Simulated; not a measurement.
# Single-point calculation, with input and output: RbVBr₃

RbVBr₃ (Pm-3m, 5 atoms in the cell), computed with DFT PBE, scalar-relativistic, plane waves, PAW, spin-polarised.

The structure was made by swapping elements on the sites of another compound; it need not be a known phase. It belongs to a series of runs on one base structure; here: cubic perovskite type (Pm-3m, No. 221). Figures and captions count atoms from 1; the log counts them from 0 in places.

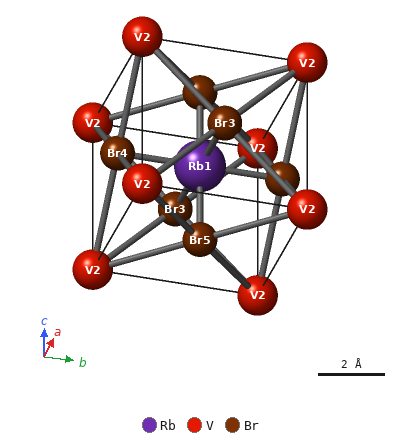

The structure as given in the input (ball-and-stick view of the cell of the calculation, seen at an oblique angle; atoms are numbered from 1 in the order of the input). An atom can appear more than once, as a periodic image.

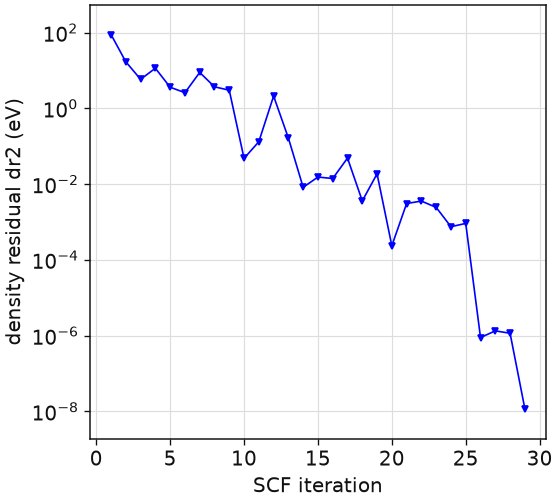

Convergence of the self-consistent field: density residual dr2 against the SCF iteration. The residual falls unevenly and jumps up by a factor of two or more 6 times on the way down.

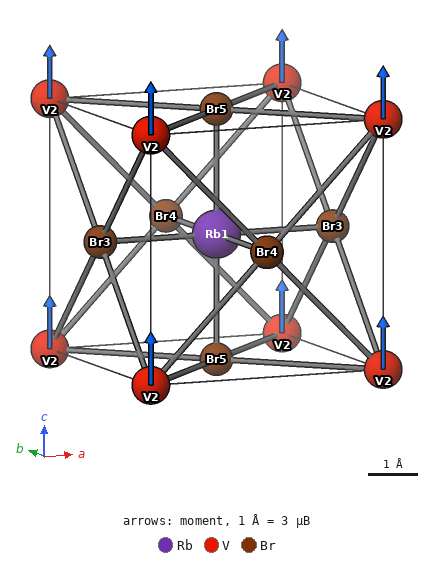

Magnetic moments of the sites as blue arrows (ball-and-stick view of the cell of the calculation, seen slightly off an axis; atoms are numbered from 1 in the order of the input); small moments hardly show. The run is collinear, so the axis drawn is arbitrary. Site moments: V2 (3.44 μB); all 3 Br atoms (−0.14 μB); Rb1 (−0.10 μB). They are counted near the atoms and needn't add up to the moment of the cell.

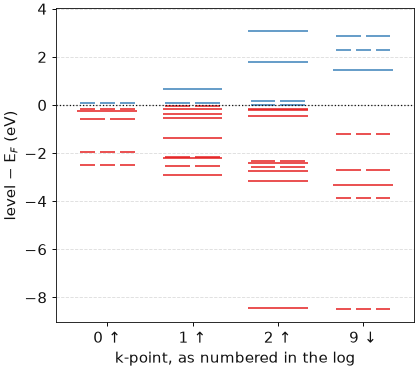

Kohn–Sham levels near the Fermi level (dotted) at the few k-points that the log prints; levels within 0.02 eV of each other stand side by side. The system is metallic on the full mesh.

The input and output of the run follow.

The input:
```yaml
crystal:
  lattice:
    - [5.2589053232, 0.0, 0.0]
    - [0.0, 5.2589053232, 0.0]
    - [0.0, 0.0, 5.2589053232]
  atoms:
    - { symbol: Rb, position: [0.5, 0.5, 0.5] }
    - { symbol: V, position: [0.0, 0.0, 0.0], spin: 2.0 }
    - { symbol: Br, position: [0.0, 0.5, 0.5] }
    - { symbol: Br, position: [0.5, 0.0, 0.5] }
    - { symbol: Br, position: [0.5, 0.5, 0.0] }
basis:
  ecutwfc: 420
kpoints:
  mp_grid: { grid: [4, 4, 4] }
hamiltonian:
  xc: pbe
scf:
  occupations: { method: gaussian, width: 0.1 }
  lower_state_search: "off"
output:
  forces: true
  stress: true
  eigenvalues: true
  populations: true
magnetization:
  spin_polarized: true
```

Run as:
```bash
dft run input.yaml --threads 1 --pin off --max-ram 2560MiB --backend cpu --events-out ev --progress --plain --runs-dir out
```

Output:
```
Engine: dft, aarch64-unknown-linux-gnu
Pseudopotentials: kind: paw
Pseudopotential: Rb, paw, valence charge 9, recommended cutoff 420 eV (normal), Rb.paw
Pseudopotential: V, paw, valence charge 13, recommended cutoff 420 eV (normal), V.paw
Pseudopotential: Br, paw, valence charge 7, recommended cutoff 420 eV (normal), Br.paw
Functional definition: PBE
  parameter kappa = 0.804
  parameter beta = 0.06672455060314922
  exchange = pbe_x(kappa = kappa, mu = beta*pi^2/3)
  correlation = pbe_c(beta = beta)
Crystal: 5 atoms, lattice volume = 145.441 Å³
Basis set: ecut = 420 eV, 2897 PW (Γ), exchange–correlation on 72×72×72 points (8 copies of the dense FFT grid, shifted against one another)
Bands: 28, of which v1, the nominal top of the filled ones, is band 22 counted from 1 (21 counted from 0)
Symmetry: 48 space group operations
Space group: Pm-3m (ITA 221), of the structure as read, at distance tolerance 5.3e-5 Å
Magnetic group: BNS 221.92 (UNI 1594), of the structure as read, at distance tolerance 5.3e-5 Å
k-points: 10 of 64
Non-local potential: Rb, projectors of the file, l = 0: 3, l = 1: 2, l = 2: 2
Non-local potential: V, projectors of the file, l = 0: 3, l = 1: 2, l = 2: 3, l = 3: 1
Non-local potential: Br, projectors of the file, l = 0: 2, l = 1: 2, l = 2: 2
PAW form: soft (Blöchl's): semilocal exchange-correlation on the pseudo side does not see the compensation charge
PAW one-centre angular grid: Rb, 110 points (default); XC on 64 Gauss nodes
PAW one-centre angular grid: V, 590 points (default); XC on 64 Gauss nodes
PAW one-centre angular grid: Br, 110 points (default); XC on 64 Gauss nodes
Initial density: superposition of atomic densities (chi_scale 0.1, normalization cell, long waves kept (reshape's long-wave potential 0.00 eV rms))
Starting moments: Σ|m| = 2 μB on 1 of 5 sites
Initial wavefunctions: pseudopotential atomic-orbital guess
Functional: x = pbe(κ = 0.804, μ = 0.2195149727645171), c = pbe(β = 0.06672455060314922)
SCF iter   1: F=—  HF=-14530.953537 eV  |F-HF|=—  |Δ(HF+E_count)|=         —  Δρ=1.36e-1 (↑1.36e-1 ↓6.16e-2)  dr2=8.86e1  dr2_m=2.08e0  M=3.672 μB ∫|m|=3.674 μB  β_m=1.00  ethr=3.10e-3  ⟨swp⟩=6.7  Hψ=2687  notcnv=0
preconditioner: auto → Kerker (q_TF=auto, 2.227 Å⁻¹)  [metal: Δε(μ)=0.001 eV  Ē_g=7.522 eV  σ=0.100 eV  W_gap=0.01  n_scr=26 (ndim 8)  ℏωp=17.7 eV  f_vac=0.000  D(μ)=14.99/eV (n_scr^D=202)]
spin=Collinear: Kerker preconditioning applied to the charge; magnetization (m = ρ↑ − ρ↓) channel mixes plain (no charge-response kernel on spin).
SCF iter   2: F=—  HF=-14528.553876 eV  |F-HF|=—  |Δ(HF+E_count)|=    2.40e0  Δρ=6.88e-2 (↑6.88e-2 ↓2.18e-2)  dr2=1.69e1  dr2_m=9.52e-1  M=2.757 μB ∫|m|=2.758 μB  β_m=0.30  ethr=3.10e-3  ⟨swp⟩=3.6  Hψ=1463  notcnv=0  defer=7
SCF iter   3: F=—  HF=-14526.713716 eV  |F-HF|=—  |Δ(HF+E_count)|=    1.84e0  Δρ=2.16e-2 (↑2.16e-2 ↓1.89e-2)  dr2=5.82e0  dr2_m=2.23e-2  M=3.000 μB ∫|m|=3.027 μB  β_m=1.00  ethr=3.10e-3  ⟨swp⟩=3.0  Hψ=1273  notcnv=0  defer=5
SCF iter   4: F=—  HF=-14526.153688 eV  |F-HF|=—  |Δ(HF+E_count)|=   5.60e-1  Δρ=7.54e-2 (↑7.54e-2 ↓1.22e-2)  dr2=1.14e1  dr2_m=2.16e0  M=4.500 μB ∫|m|=4.591 μB  β_m=1.00  ethr=3.10e-3  ⟨swp⟩=3.0  Hψ=1292  notcnv=0  defer=19
SCF iter   5: F=—  HF=-14525.684249 eV  |F-HF|=—  |Δ(HF+E_count)|=   4.69e-1  Δρ=4.44e-2 (↑4.44e-2 ↓1.90e-2)  dr2=3.60e0  dr2_m=1.24e0  M=3.000 μB ∫|m|=3.158 μB  β_m=0.30  ethr=3.10e-3  ⟨swp⟩=2.8  Hψ=1232  notcnv=0  defer=19
SCF iter   6: F=—  HF=-14525.512624 eV  |F-HF|=—  |Δ(HF+E_count)|=   1.72e-1  Δρ=3.45e-2 (↑3.45e-2 ↓9.93e-3)  dr2=2.58e0  dr2_m=6.03e-1  M=3.000 μB ∫|m|=3.202 μB  β_m=0.30  ethr=3.10e-3  ⟨swp⟩=2.1  Hψ=779  notcnv=0  defer=19
SCF iter   7: F=—  HF=-14525.989767 eV  |F-HF|=—  |Δ(HF+E_count)|=   4.77e-1  Δρ=4.69e-2 (↑4.69e-2 ↓1.19e-2)  dr2=8.84e0  dr2_m=5.54e-1  M=4.500 μB ∫|m|=4.600 μB  β_m=1.00  ethr=3.10e-3  ⟨swp⟩=2.1  Hψ=776  notcnv=0  defer=18
SCF iter   8: F=—  HF=-14525.445509 eV  |F-HF|=—  |Δ(HF+E_count)|=   5.44e-1  Δρ=1.72e-2 (↑1.64e-2 ↓1.72e-2)  dr2=3.69e0  dr2_m=6.47e-3  M=4.276 μB ∫|m|=4.382 μB  β_m=1.00  ethr=3.10e-3  ⟨swp⟩=2.1  Hψ=735  notcnv=0  defer=19
SCF iter   9: F=—  HF=-14525.675095 eV  |F-HF|=—  |Δ(HF+E_count)|=   2.30e-1  Δρ=4.09e-2 (↑4.09e-2 ↓1.14e-2)  dr2=3.00e0  dr2_m=8.36e-1  M=3.000 μB ∫|m|=3.226 μB  β_m=0.30  ethr=3.10e-3  ⟨swp⟩=1.8  Hψ=611  notcnv=0  defer=19
SCF iter  10: F=—  HF=-14525.519389 eV  |F-HF|=—  |Δ(HF+E_count)|=   1.56e-1  Δρ=9.53e-3 (↑9.53e-3 ↓4.38e-3)  dr2=4.76e-2  dr2_m=5.68e-2  M=3.426 μB ∫|m|=3.726 μB  β_m=0.30  ethr=3.10e-3  ⟨swp⟩=1.7  Hψ=694  notcnv=0  defer=18
SCF iter  11: F=—  HF=-14525.539352 eV  |F-HF|=—  |Δ(HF+E_count)|=   2.00e-2  Δρ=1.04e-2 (↑1.04e-2 ↓3.18e-3)  dr2=1.31e-1  dr2_m=5.05e-2  M=3.341 μB ∫|m|=3.692 μB  β_m=0.30  ethr=1.11e-4  ⟨swp⟩=1.6  Hψ=557  notcnv=0  defer=18
Mixer restart at iter 11: flushing history
spin-set hold released at iteration 11 (site moments contracting): the magnetisation degrees of freedom join the quasi-Newton model from the next iteration; the mixer history was flushed
SCF iter  12: F=—  HF=-14525.585161 eV  |F-HF|=—  |Δ(HF+E_count)|=   4.58e-2  Δρ=2.36e-2 (↑2.36e-2 ↓4.92e-3)  dr2=2.10e0  dr2_m=1.52e-1  M=3.994 μB ∫|m|=4.257 μB  β_m=0.12  ethr=1.11e-4  ⟨swp⟩=2.0  Hψ=681  notcnv=0  defer=18  recentre
SCF iter  13: F=—  HF=-14525.546260 eV  |F-HF|=—  |Δ(HF+E_count)|=   3.89e-2  Δρ=1.05e-2 (↑1.05e-2 ↓3.00e-3)  dr2=1.64e-1  dr2_m=4.99e-2  M=3.311 μB ∫|m|=3.684 μB  β_m=0.02  ethr=1.11e-4  ⟨swp⟩=2.0  Hψ=749  notcnv=0  defer=18
SCF iter  14: F=—  HF=-14525.546318 eV  |F-HF|=—  |Δ(HF+E_count)|=   5.73e-5  Δρ=5.11e-3 (↑5.11e-3 ↓2.19e-3)  dr2=8.20e-3  dr2_m=1.21e-2  M=3.442 μB ∫|m|=3.821 μB  β_m=0.02  ethr=1.11e-4  ⟨swp⟩=1.1  Hψ=583  notcnv=0  defer=18
SCF iter  15: F=—  HF=-14525.552934 eV  |F-HF|=—  |Δ(HF+E_count)|=   6.62e-3  Δρ=5.17e-3 (↑5.17e-3 ↓1.83e-3)  dr2=1.53e-2  dr2_m=1.20e-2  M=3.396 μB ∫|m|=3.798 μB  β_m=0.09  ethr=1.91e-5  ⟨swp⟩=1.2  Hψ=550  notcnv=0  defer=18
SCF iter  16: F=—  HF=-14525.564268 eV  |F-HF|=—  |Δ(HF+E_count)|=   1.13e-2  Δρ=2.48e-3 (↑2.48e-3 ↓1.37e-3)  dr2=1.40e-2  dr2_m=2.62e-3  M=3.354 μB ∫|m|=3.814 μB  β_m=0.28  ethr=1.91e-5  ⟨swp⟩=2.0  Hψ=1028  notcnv=0  defer=18
SCF iter  17: F=—  HF=-14525.566444 eV  |F-HF|=—  |Δ(HF+E_count)|=   2.18e-3  Δρ=3.30e-3 (↑3.30e-3 ↓1.67e-3)  dr2=4.84e-2  dr2_m=3.70e-3  M=3.281 μB ∫|m|=3.806 μB  β_m=0.39  ethr=1.91e-5  ⟨swp⟩=1.0  Hψ=542  notcnv=0  defer=18  recentre
SCF iter  18: F=—  HF=-14525.569258 eV  |F-HF|=—  |Δ(HF+E_count)|=   2.81e-3  Δρ=1.84e-3 (↑1.84e-3 ↓8.91e-4)  dr2=3.59e-3  dr2_m=2.24e-3  M=3.239 μB ∫|m|=4.030 μB  β_m=0.69  ethr=1.91e-5  ⟨swp⟩=3.0  Hψ=993  notcnv=0  defer=18
SCF iter  19: F=—  HF=-14525.571785 eV  |F-HF|=—  |Δ(HF+E_count)|=   2.53e-3  Δρ=2.93e-3 (↑2.93e-3 ↓7.89e-4)  dr2=1.86e-2  dr2_m=3.95e-3  M=3.177 μB ∫|m|=4.153 μB  β_m=0.16  ethr=8.36e-6  ⟨swp⟩=1.0  Hψ=622  notcnv=0  defer=18  recentre
SCF iter  20: F=—  HF=-14525.571477 eV  |F-HF|=—  |Δ(HF+E_count)|=   3.09e-4  Δρ=1.27e-3 (↑1.27e-3 ↓1.17e-3)  dr2=2.35e-4  dr2_m=1.88e-3  M=3.141 μB ∫|m|=4.104 μB  β_m=0.62  ethr=8.36e-6  ⟨swp⟩=1.0  Hψ=552  notcnv=0  defer=18
SCF iter  21: F=—  HF=-14525.572059 eV  |F-HF|=—  |Δ(HF+E_count)|=   5.82e-4  Δρ=1.32e-3 (↑1.32e-3 ↓1.26e-3)  dr2=3.06e-3  dr2_m=1.89e-3  M=3.112 μB ∫|m|=4.090 μB  β_m=0.25  ethr=5.46e-7  ⟨swp⟩=2.2  Hψ=854  notcnv=0  defer=18
SCF iter  22: F=—  HF=-14525.575225 eV  |F-HF|=—  |Δ(HF+E_count)|=   3.17e-3  Δρ=1.56e-3 (↑1.56e-3 ↓2.18e-4)  dr2=3.55e-3  dr2_m=7.02e-4  M=3.009 μB ∫|m|=4.215 μB  β_m=0.58  ethr=5.46e-7  ⟨swp⟩=3.0  Hψ=1187  notcnv=0  defer=18
SCF iter  23: F=—  HF=-14525.576155 eV  |F-HF|=—  |Δ(HF+E_count)|=   9.30e-4  Δρ=8.47e-4 (↑8.47e-4 ↓1.17e-4)  dr2=2.42e-3  dr2_m=2.57e-4  M=3.010 μB ∫|m|=4.293 μB  β_m=0.61  ethr=5.46e-7  ⟨swp⟩=2.0  Hψ=1007  notcnv=0  defer=18
SCF iter  24: F=—  HF=-14525.576119 eV  |F-HF|=—  |Δ(HF+E_count)|=   3.66e-5  Δρ=5.20e-4 (↑5.20e-4 ↓9.16e-5)  dr2=7.47e-4  dr2_m=1.12e-4  M=3.012 μB ∫|m|=4.274 μB  β_m=0.66  ethr=5.46e-7  ⟨swp⟩=1.5  Hψ=699  notcnv=0  defer=18
SCF iter  25: F=—  HF=-14525.576077 eV  |F-HF|=—  |Δ(HF+E_count)|=   4.17e-5  Δρ=5.02e-4 (↑5.02e-4 ↓2.33e-4)  dr2=9.13e-4  dr2_m=1.07e-4  M=3.007 μB ∫|m|=4.287 μB  β_m=0.62  ethr=5.46e-7  ⟨swp⟩=2.0  Hψ=831  notcnv=0  defer=18
SCF iter  26: F=—  HF=-14525.576122 eV  |F-HF|=—  |Δ(HF+E_count)|=   4.52e-5  Δρ=1.78e-5 (↑1.78e-5 ↓9.89e-6)  dr2=8.86e-7  dr2_m=1.71e-7  M=3.009 μB ∫|m|=4.261 μB  β_m=0.81  ethr=5.46e-7  ⟨swp⟩=2.4  Hψ=754  notcnv=0  defer=18
SCF iter  27: F=—  HF=-14525.576129 eV  |F-HF|=—  |Δ(HF+E_count)|=   6.65e-6  Δρ=2.05e-5 (↑2.05e-5 ↓1.00e-5)  dr2=1.33e-6  dr2_m=1.92e-7  M=3.009 μB ∫|m|=4.260 μB  β_m=0.81  ethr=2.06e-9  ⟨swp⟩=2.1  Hψ=911  notcnv=0  defer=18
SCF iter  28: F=—  HF=-14525.576129 eV  |F-HF|=—  |Δ(HF+E_count)|=   1.17e-7  Δρ=1.78e-5 (↑1.78e-5 ↓8.37e-6)  dr2=1.15e-6  dr2_m=1.34e-7  M=3.009 μB ∫|m|=4.260 μB  β_m=0.71  ethr=2.06e-9  ⟨swp⟩=1.2  Hψ=547  notcnv=0  defer=18
SCF iter  29: F=-14525.576129 eV  HF=-14525.576129 eV  |F-HF|=6.54e-9  |Δ(HF+E_count)|=   5.72e-8  Δρ=2.12e-6 (↑2.12e-6 ↓2.10e-6)  dr2=1.17e-8  dr2_m=4.75e-9  M=3.009 μB ∫|m|=4.260 μB  ethr=2.33e-10  ⟨swp⟩=6.5  Hψ=2340  notcnv=0
SCF 1 converged in 29 iterations: F = -14525.576129 eV  dr2 = 1.17e-8
  greatest PAW one-centre occupation: 1.000 electrons in one spin orbital (limit 2), on the V atom at site 1 (counted from 0), in its partial waves of l = 1
SCF converged after 29 iterations
Magnetization: 3.0092 μB (23.0046 up, 19.9954 down)
Absolute magnetization: 4.2561 μB (∫|ρ↑−ρ↓|, with the PAW one-centre terms)
Spin contamination: 0.5528 ħ² per cell (⟨S²⟩ above its minimum at these occupations)
Per-site moments (μB) at R_I (Å): [(-0.10208706581472925, 1.08464922291), (3.436766672175546, 1.5339256414567601), (-0.13864151778738681, 1.08464922291), (-0.13864151778738681, 1.08464922291), (-0.13864151778738668, 1.08464922291)]
Free energy (F): -14525.576129 eV
Harris-Foulkes:  -14525.576129 eV  (|F-HF|=6.54e-9)
Internal energy: -14525.506230 eV  (E = F + TS)
E sigma→0 (E₀):  -14525.541179 eV
Entropy (-TS):   -0.069899 eV (-13.980 meV/atom)
Fermi energy:    5.058936 eV
--- Per-component energies (eV) ---
  E_band       = -366.414528
  E_kinetic    = 942.987089
  E_local      = -2772.657688  (includes V_loc(G=0)·N_el)
  E_nonlocal   = 355.774888
  E_hartree    = 1001.553721
  E_xc         = -1055.426783
  E_vxc        = -613.947315  (∫ρ·V_xc dr)
  E_paw        = -10479.136314  (= ΣΔE_a)
  E_vpaw       = -281.682648  (= ΣTr[D̂ρ^β])
  E_aug_tail   = 0.000261  (compensation charges beyond the density's cutoff)
  E_ewald      = -2518.601403
  E_smearing   = -0.069899  (= −TS)
  E_closure    = -0.000000  (closes the sum)
  Σ components = -14525.576129   (vs F -14525.576129, Δ=0.00e0)
--- Forces (eV/Å), atoms counted from 1 ---
  atom   1  Rb     0.00000000    -0.00000000     0.00000000
  atom   2  V     -0.00000000     0.00000000    -0.00000000
  atom   3  Br     0.00000000    -0.00000000    -0.00000000
  atom   4  Br     0.00000000    -0.00000000    -0.00000000
  atom   5  Br     0.00000000    -0.00000000    -0.00000000
  max |Σ_I F_I| component: 2.75e-29 eV/Å
--- Stress (GPa, compression-positive) ---
       14.727053       0.000000       0.000000
        0.000000      14.727053       0.000000
        0.000000       0.000000      14.727053
  P = ⅓ Tr σ = 14.7271 GPa (147.271 kbar)
--- Band table (eV; the first three rows and the last of 20) ---
  k-point 0 ↑: bands = ["-59.8406", "-33.7640", "-33.7640", "-33.7640", "-19.8687", "-9.3014", "-9.0808", "-9.0808", "-5.1328", "-5.1328", "-5.1328", "2.5701", "2.5701", "2.5701", "3.0931", "3.0931", "3.0931", "4.4814", "4.4814", "4.8103", "4.8776", "4.8776", "4.8776", "5.1515", "5.1515", "5.1515", "10.2101", "10.2101"]
  k-point 1 ↑: bands = ["-59.8406", "-33.7640", "-33.7640", "-33.7640", "-19.8604", "-9.4917", "-9.2055", "-9.0766", "-5.1171", "-5.1171", "-4.3063", "2.1636", "2.5322", "2.5322", "2.8418", "2.8918", "2.8918", "3.7053", "4.5415", "4.6875", "4.8870", "5.0169", "5.0169", "5.1603", "5.1603", "5.7142", "9.5214", "10.2761"]
  k-point 2 ↑: bands = ["-59.8406", "-33.7640", "-33.7640", "-33.7640", "-19.8521", "-9.7345", "-9.2164", "-9.0724", "-5.1012", "-5.1012", "-3.3678", "1.8825", "2.3371", "2.4842", "2.4842", "2.6438", "2.7259", "2.7259", "4.6032", "4.8384", "4.8964", "5.0803", "5.0803", "5.2424", "5.2424", "6.8700", "8.1318", "10.1199"]
  k-point 9 ↓: bands = ["-56.7135", "-30.6614", "-30.6614", "-30.6614", "-19.9281", "-9.8562", "-9.8562", "-9.8562", "-3.4155", "-3.4155", "-3.4155", "1.1763", "1.1763", "1.1763", "1.7527", "2.3681", "2.3681", "3.8587", "3.8587", "3.8587", "6.5288", "7.3302", "7.3302", "7.3302", "7.9214", "7.9214", "11.9899", "11.9899"]
--- Löwdin populations: 5 sites ---
  site symbol       q [e]    m [muB]
     0     Rb      8.2783    -0.0856
     1      V     12.0180     3.6218
     2     Br      7.4819    -0.1825
     3     Br      7.4819    -0.1825
     4     Br      7.4819    -0.1825
  spilling = 0.006001 (of n_electrons = 43.000000)
```

File populations.tsv:
```
# site	symbol	l	j	q_up	q_dn
# orbitals = lowdin
# n_electrons = 43.000000
# spilling = 0.006001
0	Rb	0_4S	-	0.988743	0.988830
0	Rb	0_5S	-	0.220359	0.210852
0	Rb	1_4P	-	2.887238	2.982240
1	V	0_3S	-	0.998954	0.998956
1	V	0_4S	-	0.211923	0.125900
1	V	1_3P	-	2.998796	2.998519
1	V	2_3D	-	3.610205	0.074750
2	Br	0_4S	-	0.949884	0.947222
2	Br	1_4P	-	2.699815	2.884973
3	Br	0_4S	-	0.949884	0.947222
3	Br	1_4P	-	2.699815	2.884973
4	Br	0_4S	-	0.949884	0.947222
4	Br	1_4P	-	2.699815	2.884973
```

Summary:

```tsv
quantity	value
outcome	converged
space group (tolerance 0.01 Å)	Pm-3m (221)
electrons treated	43
free energy	−14525.5761 eV
Fermi energy	5.059 eV
gap on the k-point mesh	none (metallic)
net moment of the cell	3.01 μB
integrated absolute moment	4.26 μB
pressure	14.73 GPa
largest force (length of the vector)	under 0.001 eV/Å
hardware	1 thread of Arm Neoverse V1, 24 GiB of memory available, shared host
wall time	13 s
peak memory	0.42 GiB
```

The cell is under a pressure of 14.7 GPa at this level, so it is not at its equilibrium volume.
